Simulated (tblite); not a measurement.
Single-point calculation of AgBiSO

System: AgBiSO (P4/nmm, 8 atoms in the cell).
Method: GFN2-xTB tight binding on a periodic cluster of cells at the zone centre (tblite 0.8.0).

The structure was built on a prototype by a generator; it need not be a known phase. The geometry comes from this level: r2scan-rvv10 (a point of a series of volumes).

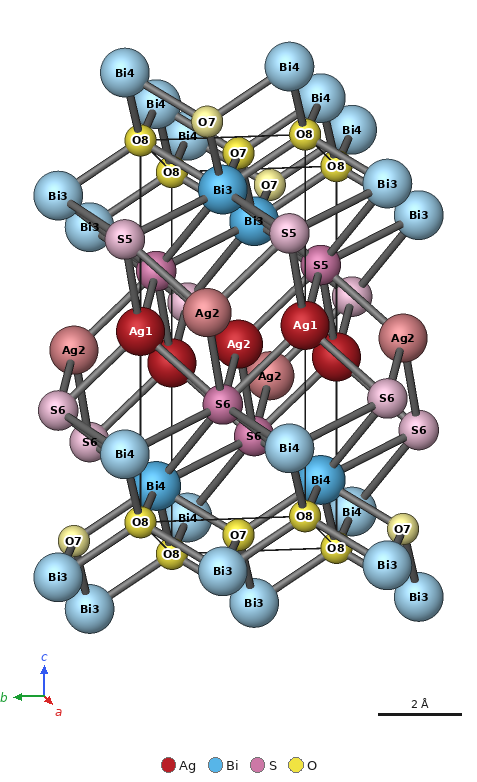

**Figure 1.** The structure as given in the input (ball-and-stick view of the cell of the calculation, seen at an oblique angle; neighbours outside the cell are drawn fainter; atoms are numbered from 1 in the order of the input).

### Input
```python
import json
from ase import Atoms
from ase.build import make_supercell
from ase.units import Bohr, GPa, Hartree
from tblite.interface import Calculator

atoms = Atoms(['Ag', 'Ag', 'Bi', 'Bi', 'S', 'S', 'O', 'O'],
              cell=[[4.076846, 0.0, 0.0], [-0.0, 4.076846, 0.0], [0.0, 0.0, 9.46592]],
              scaled_positions=[[-0.0, 0.0, 0.5], [0.5, 0.5, 0.5], [0.0, 0.5, 0.863526], [0.5, -0.0, 0.136474], [0.5, -0.0, 0.699403], [-0.0, 0.5, 0.300597], [0.5, 0.5, 0.0], [0.0, 0.0, 0.0]],
              pbc=True)
cluster = make_supercell(atoms, [[3, 0, 0], [0, 3, 0], [0, 0, 1]])
calc = Calculator('GFN2-xTB', cluster.numbers, cluster.positions / Bohr, lattice=cluster.cell[:] / Bohr, periodic=cluster.pbc)
calc.set('temperature', 0.02 / Hartree)
calc.set('max-iter', 150)
res = calc.singlepoint()
levels = res.get('orbital-energies') * Hartree
nv = round(res.get('orbital-occupations').sum() / 2)
cells = len(cluster) // len(atoms)
out = {'energy_per_cell': res.get('energy') * Hartree / cells, 'homo': levels[nv - 1], 'lumo': levels[nv],
       'stress': (-res.get('virial') * Hartree / cluster.get_volume() / GPa).tolist(), 'charges': res.get('charges')[:len(atoms)].tolist(), 'electrons': 2 * nv / cells}
json.dump(out, open('results.json', 'w'))
for key, value in out.items():
    print(key, value)
```

Run on 1 thread of Arm Neoverse V1, 24 GiB of memory available, shared host.

Launch command:
```bash
python run.py
```

### What the program printed
```
------------------------------------------------------------
  cycle        total energy    energy error   density error
------------------------------------------------------------
      1     -242.1374885496  -2.4241229E+02   4.7984245E-01
      2     -246.9551734016  -4.8176849E+00   1.4338091E-01
      3     -246.7664452749   1.8872813E-01   6.5976644E-02
      4     -246.7784724956  -1.2027221E-02   8.5604938E-02
      5     -247.2979002966  -5.1942780E-01   3.3118475E-02
      6     -247.3244993764  -2.6599080E-02   1.9495966E-02
      7     -247.3246295747  -1.3019831E-04   1.4580487E-02
      8     -247.3386978868  -1.4068312E-02   5.1481158E-03
      9     -247.3381313568   5.6653004E-04   6.9340262E-03
     10     -247.3388721656  -7.4080885E-04   3.9971941E-03
     11     -247.3391421260  -2.6996034E-04   2.0689251E-03
     12     -247.3392216471  -7.9521136E-05   1.0581653E-03
     13     -247.3392471941  -2.5547038E-05   1.8106215E-04
     14     -247.3392487889  -1.5947229E-06   5.6507881E-05
     15     -247.3392488400  -5.1088563E-08   1.5467286E-05
------------------------------------------------------------

 total:                                   5.573 sec
energy_per_cell -747.8270865734648
homo -9.101582771403681
lumo -9.042506052124708
stress [[-11.192195888465468, -6.404908786246488e-09, -1.1770032008400325e-07], [-6.4049087522882e-09, -11.192195888465541, 1.1770030615928112e-07], [-1.1770032011390707e-07, 1.1770030609848198e-07, -7.922667536998645]]
charges [0.14091586875008572, 0.14093250140670988, 1.1562991733538768, 1.156301916261573, -0.6496542793137285, -0.6496536965949253, -0.6475797339569394, -0.6475748428198214]
electrons 56.0
```

### Summary

| quantity | value |
| --- | --- |
| outcome | converged |
| space group (tolerance 0.01 Å) | P4/nmm (129) |
| electrons treated | 56 |
| total energy | −747.8271 eV |
| band gap | 0.06 eV |
| pressure | −10.10 GPa |
| wall time | 6.2 s |
| peak memory | 0.12 GiB |
